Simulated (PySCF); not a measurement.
**C$_{5}$H$_{10}$OSSi$_{2}$: density, localisation and related maps**

```xyz
19

C     3.7782    0.1187    1.4704
C     2.9094   -0.4619    0.8747
Si    1.5641   -1.3252   -0.0558
C     0.2282   -0.0243   -0.4633
C    -0.3081    0.6137    0.8182
O    -1.2117    1.6811    0.5968
C    -2.4942    1.3216    0.2563
S    -2.7223    0.8155   -1.5052
Si   -1.2062   -0.6993   -1.5087
H     4.5394    0.6239    1.9933
H     1.0021   -2.3758    0.8010
H     2.0943   -1.8760   -1.3047
H     0.7079    0.7769   -1.0364
H    -0.7920   -0.1473    1.4506
H     0.5090    1.0646    1.3900
H    -3.1246    2.2016    0.3824
H    -2.8701    0.4958    0.8745
H    -0.8475   -0.9009   -2.9010
H    -1.7657   -1.8933   -0.8695
```

Geometry: GFN2-xTB.

Computed with PBE0/pcSseg-1, SCF density, gas phase, non-relativistic (PySCF).

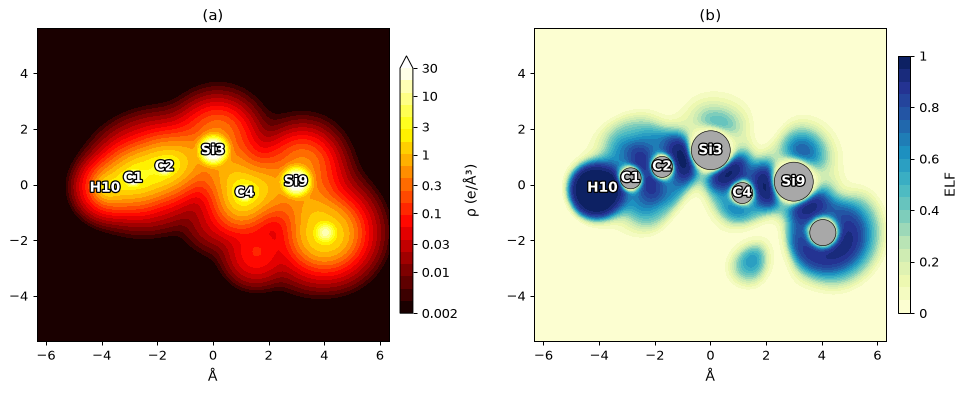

Figure 1. (a) electron density; (b) electron localisation function on the plane of atoms C2, Si3 and C4. Grey discs cover the atomic cores in the ELF map.

**What does the map show?**

Atoms in the plane: C, Si and H. C–C (1.20 Å): ρ at the midpoint is about 2.8 e/Å³; the ELF peaks at about 0.85 between the atoms: a multiple bond. C–Si (1.85 Å): the density is about 0.92 e/Å³ at the midpoint; the ELF peaks at about 0.95 between the atoms, as expected for a covalent bond. C–H (1.05 Å): ρ is about 2.1 e/Å³ halfway; the ELF climbs to about 1 towards the hydrogen, as it does in any bond to H: an ordinary covalent bond to hydrogen. The ELF also peaks beside S8, away from the bonds: lone-pair regions.

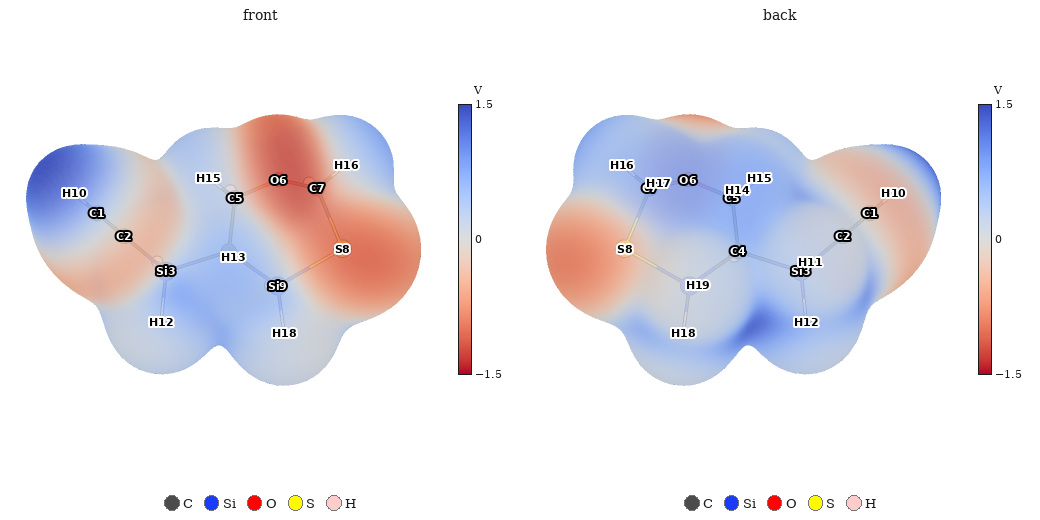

Figure 2. The molecular electrostatic potential painted on the density surface at 0.001 e/bohr³, seen from the front and from behind; the colour scale runs from red (negative) to blue (positive).

**Where is the surface potential most negative and most positive?**

The most negative region (about −1.1 V, or −25 kcal/mol for a unit charge) lies over O6, the most positive (about +1.4 V, or +32 kcal/mol for a unit charge) over H10. O6 is a likely acceptor of a hydrogen bond.

Time and hardware: the PBE0/pcSseg-1 NMR shielding run behind this (19 atoms in its input) took 1.9 min on one thread of Arm Neoverse N1, with a peak memory of 1.1 GiB. The host was shared with other jobs, which can slow a run.
